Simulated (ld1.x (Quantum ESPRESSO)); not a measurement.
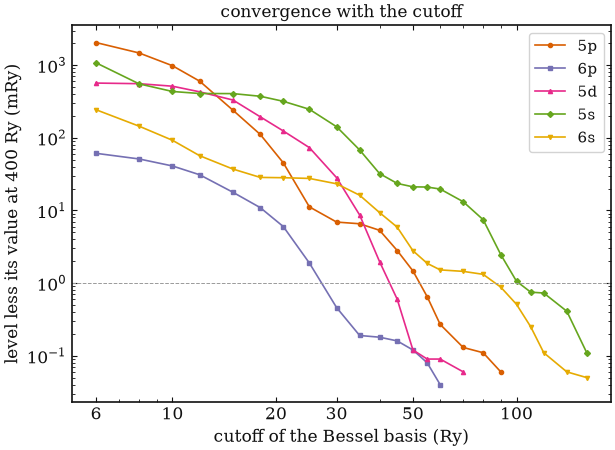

Figure 1. The pseudo-atom Hamiltonian at the reference potential is diagonalised in spherical Bessel functions (20 bohr box) up to the cutoff. Curves: distance of each valence level from its value at 400 Ry.

- Cutoffs for 10 and 1 mRy in the occupation-weighted sum of levels: 90 Ry and 140 Ry, on the ladder of cutoffs that was run.
- Hardest occupied shell: 5s: its level needs 110 Ry to come within 1 mRy, against 90 Ry for 6s.
- Cutoffs from which each level stays within 1 mRy: 5p: 55 Ry; 6p: 30 Ry; 5d: 45 Ry; 5s: 110 Ry; 6s: 90 Ry. The potential isn't sound: the pseudo-atom misses its own reference levels by up to 1.38 eV.

## Pseudopotential generation: Au (part 1 of 2)

Gold (Au, Z = 79), core [Kr] 4d10 4f14, reference valence 5s2 5p6 5d10 6s1 6p0, valence charge 19. Computed at this level: TM semilocal potential, PBE, scalar-relativistic, made with ld1.x (Quantum ESPRESSO) 7.5.

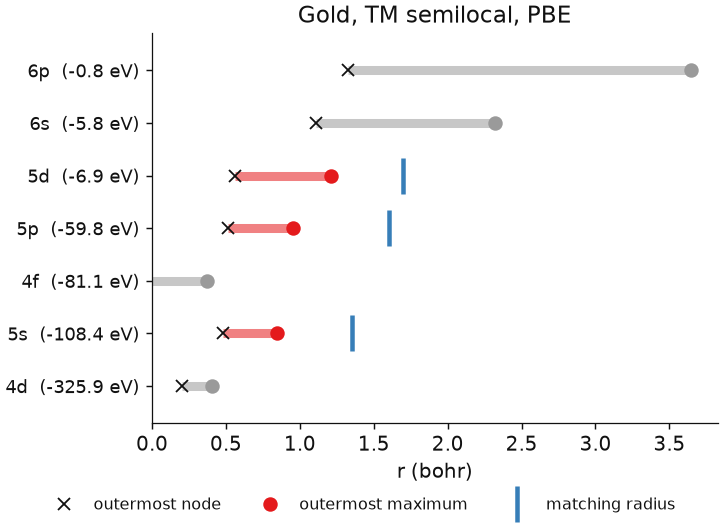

Figure 2. Outer shells of the all-electron reference atom: each bar runs from the outermost node (or the nucleus) to the outermost maximum of u(r); the tick is the radius chosen for the pseudo-wave. Shells without a tick have no pseudo-wave of their own. Levels, nodes and maxima are from ld1.x, scalar-relativistic.

- Radii against the shells: 5s: 1.35 bohr, outside the maximum; 5p: 1.60 bohr, outside the maximum; 5d: 1.70 bohr, outside the maximum.

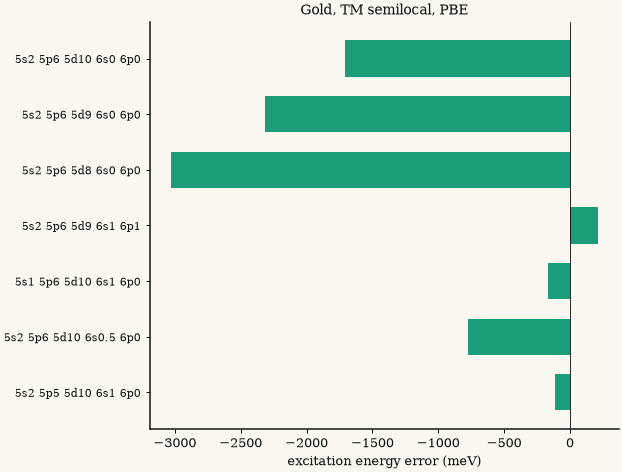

Figure 3. Errors, all-electron minus pseudo, of the energies of valence configurations relative to the unpolarised reference 5s2 5p6 5d10 6s1 6p0.

- Worst configuration: 5s2 5p6 5d8 6s0 6p0 (charge +3): the error is -3030 meV on an all-electron energy of +64.49 eV relative to the reference, or 4.7 %. Note that the pseudo-atom misses its own reference levels by up to 1.38 eV.
- Errors in meV: 5s2 5p6 5d10 6s0 6p0: -1706; 5s2 5p6 5d9 6s0 6p0: -2318; 5s2 5p6 5d8 6s0 6p0: -3030; 5s2 5p6 5d9 6s1 6p1: +212; 5s1 5p6 5d10 6s1 6p0: -165; 5s2 5p6 5d10 6s0.5 6p0: -771; 5s2 5p5 5d10 6s1 6p0: -117.
- Configurations within 10 meV and within 50 meV: 0 and 0 of 7.

These pictures come from the run below.

**The input**
```
 &input
   title='Au', zed=79., rel=1, dft='PBE', iswitch=3,
   config='[Xe] 4f14 5d10 6s1 6p0',
   nld=3, rlderiv=1.85, eminld=-10.0, emaxld=5.0, deld=0.04
 /
 &inputp
   pseudotype=1, tm=.true., lloc=0,
   nlcc=.false.,
   file_pseudopw='Au.pp', file_wfcaegen='ae.wfc', file_wfcncgen='nc.wfc'
 /
3
5P  2  1   6.00   0.00  1.60  1.60  0.0
5D  3  2  10.00   0.00  1.70  1.70  0.0
5S  1  0   2.00   0.00  1.35  1.35  0.0
 &test
   configts(1)='5s2 5p6 5d10 6s1 6p0'
 /
```

**Input of the test run**
```
 &input
   title='Au', zed=79., rel=1, dft='PBE', iswitch=2,
   config='[Xe] 4f14 5d10 6s1 6p0'
 /
 &test
   file_pseudo='Au.pp', nconf=8,
   configts(1)='5s2 5p6 5d10 6s1 6p0',
   configts(2)='5s2 5p6 5d10 6s0 6p0',
   configts(3)='5s2 5p6 5d9 6s0 6p0',
   configts(4)='5s2 5p6 5d8 6s0 6p0',
   configts(5)='5s2 5p6 5d9 6s1 6p1',
   configts(6)='5s1 5p6 5d10 6s1 6p0',
   configts(7)='5s2 5p6 5d10 6s0.5 6p0',
   configts(8)='5s2 5p5 5d10 6s1 6p0'
 /
```

Launched with:
```bash
ld1.x < Au.in > Au.out
```

**The program's output**
```
     Program LD1 v.7.5
     --------------------------- All-electron run ----------------------------

     Au
     scalar relativistic calculation

     atomic number is 79.00
     dft =PBE   lsd =0 sic =0 latt =0  beta=0.20 tr2=1.0E-14
     Exchange-correlation= PBE
                           (   1   4   3   4   0   0   0)
     mesh =1279 r(mesh) = 100.03820 a.u. xmin = -7.00 dx = 0.01250
     1 Ry =  13.60569312 eV, c = 137.03599908

     n l     nl                  e(Ry)          e(Ha)          e(eV)
     1 0     1S 1( 2.00)     -5937.8510     -2968.9255    -80788.5789
     2 0     2S 1( 2.00)     -1047.6448      -523.8224    -14253.9334
     2 1     2P 1( 6.00)      -905.5357      -452.7678    -12320.4405
     3 0     3S 1( 2.00)      -247.2699      -123.6349     -3364.2783
     3 1     3P 1( 6.00)      -206.0597      -103.0298     -2803.5848
     4 0     4S 1( 2.00)       -53.6700       -26.8350      -730.2170
     4 1     4P 1( 6.00)       -40.1602       -20.0801      -546.4072
     3 2     3D 1(10.00)      -162.0868       -81.0434     -2205.3027
     5 0     5S 1( 2.00)        -7.9649        -3.9825      -108.3683
     5 1     5P 1( 6.00)        -4.3939        -2.1969       -59.7817
     4 2     4D 1(10.00)       -23.9531       -11.9765      -325.8979
     4 3     4F 1(14.00)        -5.9624        -2.9812       -81.1221
     5 2     5D 1(10.00)        -0.5054        -0.2527        -6.8769
     6 0     6S 1( 1.00)        -0.4235        -0.2117        -5.7619
     6 1     6P 1( 0.00)        -0.0566        -0.0283        -0.7702

     final scf error:  3.8E-15 reached in  36 iterations

     Etot =  -38023.750736 Ry,  -19011.875368 Ha, -517339.483893 eV

     Ekin =   42555.914498 Ry,   21277.957249 Ha,  579002.713234 eV
     Encl =  -94627.523971 Ry,  -47313.761985 Ha,-1287473.052138 eV
     Eh   =   14772.435361 Ry,    7386.217681 Ha,  200989.222207 eV
     Exc  =    -724.576625 Ry,    -362.288312 Ha,   -9858.367198 eV

     normalization and overlap integrals

     s(1S/1S) =  1.000000  <r> =   0.0169  <r2> =    0.0004  r(max) =   0.0104
     s(2S/2S) =  1.000000  <r> =   0.0711  <r2> =    0.0060  r(max) =   0.0604
     s(2P/2P) =  1.000000  <r> =   0.0642  <r2> =    0.0050  r(max) =   0.0501
     s(3S/3S) =  1.000000  <r> =   0.1838  <r2> =    0.0386  r(max) =   0.1704
     s(3P/3P) =  1.000000  <r> =   0.1851  <r2> =    0.0397  r(max) =   0.1683
     s(4S/4S) =  1.000000  <r> =   0.4070  <r2> =    0.1869  r(max) =   0.3841
     s(4P/4P) =  1.000000  <r> =   0.4335  <r2> =    0.2136  r(max) =   0.4038
     s(3D/3D) =  1.000000  <r> =   0.1677  <r2> =    0.0329  r(max) =   0.1378
     s(5S/5S) =  1.000000  <r> =   0.9270  <r2> =    0.9644  r(max) =   0.8441
     s(5P/5P) =  1.000000  <r> =   1.0731  <r2> =    1.3040  r(max) =   0.9565
     s(4D/4D) =  1.000000  <r> =   0.4584  <r2> =    0.2428  r(max) =   0.4088
     s(4F/4F) =  1.000000  <r> =   0.4987  <r2> =    0.3015  r(max) =   0.3746
     s(5D/5D) =  1.000000  <r> =   1.6193  <r2> =    3.1846  r(max) =   1.2129
     s(6S/6S) =  1.000000  <r> =   2.8675  <r2> =    9.5123  r(max) =   2.3234
     s(6P/6P) =  1.000000  <r> =   5.0740  <r2> =   31.4105  r(max) =   3.6439

     ------------------------ End of All-electron run ------------------------

     --------------------- Generating NC pseudopotential ---------------------

      Generating local pot.: lloc=0, matching radius rcloc =   1.3500

      Wfc   5P  rcut= 1.617  Using Troullier-Martins method

      Wfc   5D  rcut= 1.700  Using Troullier-Martins method

     ------------------- End of pseudopotential generation -------------------

     --------------------------- All-electron run ----------------------------

     Au
     scalar relativistic calculation

     atomic number is 79.00
     dft =PBE   lsd =0 sic =0 latt =0  beta=0.20 tr2=1.0E-14
     Exchange-correlation= PBE
                           (   1   4   3   4   0   0   0)
     mesh =1279 r(mesh) = 100.03820 a.u. xmin = -7.00 dx = 0.01250
     1 Ry =  13.60569312 eV, c = 137.03599908

     n l     nl                  e(Ry)          e(Ha)          e(eV)
     1 0     1S 1( 2.00)     -5937.8510     -2968.9255    -80788.5789
     2 0     2S 1( 2.00)     -1047.6448      -523.8224    -14253.9334
     2 1     2P 1( 6.00)      -905.5357      -452.7678    -12320.4405
     3 0     3S 1( 2.00)      -247.2699      -123.6349     -3364.2783
     3 1     3P 1( 6.00)      -206.0597      -103.0298     -2803.5848
     4 0     4S 1( 2.00)       -53.6700       -26.8350      -730.2170
     4 1     4P 1( 6.00)       -40.1602       -20.0801      -546.4072
     3 2     3D 1(10.00)      -162.0868       -81.0434     -2205.3027
     5 0     5S 1( 2.00)        -7.9649        -3.9825      -108.3683
     5 1     5P 1( 6.00)        -4.3939        -2.1969       -59.7817
     4 2     4D 1(10.00)       -23.9531       -11.9765      -325.8979
     4 3     4F 1(14.00)        -5.9624        -2.9812       -81.1221
     5 2     5D 1(10.00)        -0.5054        -0.2527        -6.8769
     6 0     6S 1( 1.00)        -0.4235        -0.2117        -5.7619
     6 1     6P 1( 0.00)        -0.0566        -0.0283        -0.7702

     final scf error:  3.8E-15 reached in  36 iterations

     Etot =  -38023.750736 Ry,  -19011.875368 Ha, -517339.483893 eV

     Ekin =   42555.914498 Ry,   21277.957249 Ha,  579002.713234 eV
     Encl =  -94627.523971 Ry,  -47313.761985 Ha,-1287473.052138 eV
     Eh   =   14772.435361 Ry,    7386.217681 Ha,  200989.222207 eV
     Exc  =    -724.576625 Ry,    -362.288312 Ha,   -9858.367198 eV

     normalization and overlap integrals

     s(1S/1S) =  1.000000  <r> =   0.0169  <r2> =    0.0004  r(max) =   0.0104
     s(2S/2S) =  1.000000  <r> =   0.0711  <r2> =    0.0060  r(max) =   0.0604
     s(2P/2P) =  1.000000  <r> =   0.0642  <r2> =    0.0050  r(max) =   0.0501
     s(3S/3S) =  1.000000  <r> =   0.1838  <r2> =    0.0386  r(max) =   0.1704
     s(3P/3P) =  1.000000  <r> =   0.1851  <r2> =    0.0397  r(max) =   0.1683
     s(4S/4S) =  1.000000  <r> =   0.4070  <r2> =    0.1869  r(max) =   0.3841
     s(4P/4P) =  1.000000  <r> =   0.4335  <r2> =    0.2136  r(max) =   0.4038
     s(3D/3D) =  1.000000  <r> =   0.1677  <r2> =    0.0329  r(max) =   0.1378
     s(5S/5S) =  1.000000  <r> =   0.9270  <r2> =    0.9644  r(max) =   0.8441
     s(5P/5P) =  1.000000  <r> =   1.0731  <r2> =    1.3040  r(max) =   0.9565
     s(4D/4D) =  1.000000  <r> =   0.4584  <r2> =    0.2428  r(max) =   0.4088
     s(4F/4F) =  1.000000  <r> =   0.4987  <r2> =    0.3015  r(max) =   0.3746
     s(5D/5D) =  1.000000  <r> =   1.6193  <r2> =    3.1846  r(max) =   1.2129
     s(6S/6S) =  1.000000  <r> =   2.8675  <r2> =    9.5123  r(max) =   2.3234
     s(6P/6P) =  1.000000  <r> =   5.0740  <r2> =   31.4105  r(max) =   3.6439

     ------------------------ End of All-electron run ------------------------

     Computing logarithmic derivative in   1.84379
     Computing logarithmic derivative in   1.84379
     Computing the partial wave expansion
       no projector for channel:   0
     R is outside the sphere for l=    1 j= 0.00
     R is outside the sphere for l=    2 j= 0.00

     ---------------------- Testing the pseudopotential ----------------------

     Au
     scalar relativistic calculation

     atomic number is 79.00   valence charge is 19.00
     dft =PBE   lsd =0 sic =0 latt =0  beta=0.20 tr2=1.0E-14
     mesh =1279 r(mesh) = 100.03820 xmin = -7.00 dx = 0.01250

     n l     nl             e AE (Ry)        e PS (Ry)    De AE-PS (Ry)
     1 0     5S   1( 2.00)       -7.96492       -7.96492        0.00000
     2 1     5P   1( 6.00)       -4.39388       -4.39388        0.00000
     3 2     5D   1(10.00)       -0.50544       -0.50545        0.00000
     2 0     6S   1( 1.00)       -0.42349       -0.52499        0.10149  !
     3 1     6P   1( 0.00)       -0.05661       -0.06461        0.00801  !

     eps = 8.6E-15  iter = 23

     Etot =  -38023.750736 Ry,  -19011.875368 Ha, -517339.483893 eV
     Etotps =  -275.148625 Ry,    -137.574312 Ha,   -3743.587752 eV

     Ekin =      89.797552 Ry,      44.898776 Ha,    1221.757930 eV
     Encl =    -576.856697 Ry,    -288.428349 Ha,   -7848.535196 eV
     Ehrt =     235.002763 Ry,     117.501381 Ha,    3197.375472 eV
     Ecxc =     -25.466678 Ry,     -12.733339 Ha,    -346.491812 eV
     Epseu=       2.374436 Ry,       1.187218 Ha,      32.305854 eV

     ---------------------- End of pseudopotential test ----------------------
```

**Output of the test run (extracts)**
```
     ---------------------- Testing the pseudopotential ----------------------

     Au
     scalar relativistic calculation

     atomic number is 79.00   valence charge is 19.00
     dft =PBE   lsd =0 sic =0 latt =0  beta=0.20 tr2=1.0E-14
     mesh =1279 r(mesh) = 100.03820 xmin = -7.00 dx = 0.01250

     n l     nl             e AE (Ry)        e PS (Ry)    De AE-PS (Ry)
     1 0     5S   1( 2.00)       -7.96492       -7.96492        0.00000
     2 1     5P   1( 6.00)       -4.39388       -4.39388        0.00000
     3 2     5D   1(10.00)       -0.50544       -0.50545        0.00000
     2 0     6S   1( 1.00)       -0.42349       -0.52499        0.10149  !
     3 1     6P   1( 0.00)       -0.05661       -0.06461        0.00801  !

     eps = 9.7E-15  iter = 23

     Etot =  -38023.750736 Ry,  -19011.875368 Ha, -517339.483893 eV
     Etotps =  -275.148626 Ry,    -137.574313 Ha,   -3743.587768 eV

     Ekin =      85.659883 Ry,      42.829941 Ha,    1165.462075 eV
     Encl =    -576.856697 Ry,    -288.428348 Ha,   -7848.535194 eV
     Ehrt =     235.002763 Ry,     117.501381 Ha,    3197.375473 eV
     Ecxc =     -25.466678 Ry,     -12.733339 Ha,    -346.491812 eV
     Epseu=       6.512104 Ry,       3.256052 Ha,      88.601690 eV

     ---------------------- End of pseudopotential test ----------------------

     ---------------------- Testing the pseudopotential ----------------------

     Au
     scalar relativistic calculation

     atomic number is 79.00   valence charge is 19.00
     dft =PBE   lsd =0 sic =0 latt =0  beta=0.20 tr2=1.0E-14
     mesh =1279 r(mesh) = 100.03820 xmin = -7.00 dx = 0.01250

     n l     nl             e AE (Ry)        e PS (Ry)    De AE-PS (Ry)
     1 0     5S   1( 2.00)       -8.59035       -8.64552        0.05518  !
     2 1     5P   1( 6.00)       -5.02315       -5.07469        0.05154  !
     3 2     5D   1(10.00)       -1.12658       -1.16711        0.04053  !
     2 0     6S   1( 0.00)       -0.97100       -1.12042        0.14942  !
     3 1     6P   1( 0.00)       -0.49333       -0.52938        0.03605  !

     eps = 9.1E-15  iter = 23

     Etot =  -38023.059216 Ry,  -19011.529608 Ha, -517330.075284 eV
     Etotps =  -274.331702 Ry,    -137.165851 Ha,   -3732.472949 eV
     dEtot_ae =       0.691520 Ry
     dEtot_ps =       0.816924 Ry,   Delta E=      -0.125404 Ry

     Ekin =      86.016462 Ry,      43.008231 Ha,    1170.313582 eV
     Encl =    -564.487012 Ry,    -282.243506 Ha,   -7680.237054 eV
     Ehrt =     222.504639 Ry,     111.252320 Ha,    3027.329841 eV
     Ecxc =     -25.027482 Ry,     -12.513741 Ha,    -340.516239 eV
     Epseu=       6.661691 Ry,       3.330845 Ha,      90.636921 eV

     ---------------------- End of pseudopotential test ----------------------

     ---------------------- Testing the pseudopotential ----------------------

     Au
     scalar relativistic calculation

     atomic number is 79.00   valence charge is 19.00
     dft =PBE   lsd =0 sic =0 latt =0  beta=0.20 tr2=1.0E-14
     mesh =1279 r(mesh) = 100.03820 xmin = -7.00 dx = 0.01250

     n l     nl             e AE (Ry)        e PS (Ry)    De AE-PS (Ry)
     1 0     5S   1( 2.00)       -9.55530       -9.61818        0.06289  !
     2 1     5P   1( 6.00)       -5.97514       -6.03474        0.05960  !
     3 2     5D   1( 9.00)       -2.00902       -2.05758        0.04856  !
     2 0     6S   1( 0.00)       -1.67262       -1.86693        0.19431  !
     3 1     6P   1( 0.00)       -1.07406       -1.13211        0.05805  !

     eps = 7.9E-15  iter = 26

     Etot =  -38021.500442 Ry,  -19010.750221 Ha, -517308.867094 eV
     Etotps =  -272.727982 Ry,    -136.363991 Ha,   -3710.653233 eV
     dEtot_ae =       2.250293 Ry
     dEtot_ps =       2.420644 Ry,   Delta E=      -0.170350 Ry

     Ekin =      84.404605 Ry,      42.202302 Ha,    1148.383151 eV
     Encl =    -545.614457 Ry,    -272.807229 Ha,   -7423.462869 eV
     Ehrt =     206.064241 Ry,     103.032121 Ha,    2803.646829 eV
     Ecxc =     -24.118976 Ry,     -12.059488 Ha,    -328.155387 eV
     Epseu=       6.536605 Ry,       3.268303 Ha,      88.935043 eV

     ---------------------- End of pseudopotential test ----------------------

     ---------------------- Testing the pseudopotential ----------------------

     Au
     scalar relativistic calculation

     atomic number is 79.00   valence charge is 19.00
     dft =PBE   lsd =0 sic =0 latt =0  beta=0.20 tr2=1.0E-14
     mesh =1279 r(mesh) = 100.03820 xmin = -7.00 dx = 0.01250

     n l     nl             e AE (Ry)        e PS (Ry)    De AE-PS (Ry)
     1 0     5S   1( 2.00)      -10.63193      -10.70012        0.06819  !
     2 1     5P   1( 6.00)       -7.03233       -7.09791        0.06558  !
     3 2     5D   1( 8.00)       -2.98610       -3.04090        0.05479  !
     2 0     6S   1( 0.00)       -2.44533       -2.69030        0.24497  !
     3 1     6P   1( 0.00)       -1.73688       -1.82016        0.08328  !

     eps = 6.0E-15  iter = 31

     Etot =  -38019.010518 Ry,  -19009.505259 Ha, -517274.989951 eV
     Etotps =  -270.185698 Ry,    -135.092849 Ha,   -3676.063699 eV
     dEtot_ae =       4.740217 Ry
     dEtot_ps =       4.962928 Ry,   Delta E=      -0.222710 Ry

     Ekin =      82.144094 Ry,      41.072047 Ha,    1117.627336 eV
     Encl =    -524.440956 Ry,    -262.220478 Ha,   -7135.382709 eV
     Ehrt =     188.842590 Ry,      94.421295 Ha,    2569.334324 eV
     Ecxc =     -23.067827 Ry,     -11.533913 Ha,    -313.853771 eV
     Epseu=       6.336401 Ry,       3.168200 Ha,      86.211121 eV

     ---------------------- End of pseudopotential test ----------------------

     ---------------------- Testing the pseudopotential ----------------------

     Au
     scalar relativistic calculation

     atomic number is 79.00   valence charge is 19.00
     dft =PBE   lsd =0 sic =0 latt =0  beta=0.20 tr2=1.0E-14
     mesh =1279 r(mesh) = 100.03820 xmin = -7.00 dx = 0.01250

     n l     nl             e AE (Ry)        e PS (Ry)    De AE-PS (Ry)
     1 0     5S   1( 2.00)       -8.33706       -8.31916       -0.01791  !
     2 1     5P   1( 6.00)       -4.75440       -4.73873       -0.01567  !
     3 2     5D   1( 9.00)       -0.80785       -0.79627       -0.01158  !
     2 0     6S   1( 1.00)       -0.59863       -0.71627        0.11764  !
     3 1     6P   1( 1.00)       -0.15364       -0.16472        0.01108  !

     eps = 9.2E-15  iter = 23

     Etot =  -38023.199732 Ry,  -19011.599866 Ha, -517331.987110 eV
     Etotps =  -274.613229 Ry,    -137.306614 Ha,   -3736.303315 eV
     dEtot_ae =       0.551003 Ry
     dEtot_ps =       0.535397 Ry,   Delta E=       0.015606 Ry

     Ekin =      84.578582 Ry,      42.289291 Ha,    1150.750232 eV
     Encl =    -569.647827 Ry,    -284.823913 Ha,   -7750.453519 eV
     Ehrt =     229.058439 Ry,     114.529220 Ha,    3116.498835 eV
     Ecxc =     -24.955702 Ry,     -12.477851 Ha,    -339.539624 eV
     Epseu=       6.353279 Ry,       3.176639 Ha,      86.440761 eV

     ---------------------- End of pseudopotential test ----------------------
```

(Continued in part 2.) Outcome of the run: generated; the pseudo-atom misses its reference levels by up to 1.38 eV (6s, which has no pseudo-wave of its own).

Cost: the calculation behind this took 2.5 s (wall time) on one thread (processor not recorded).
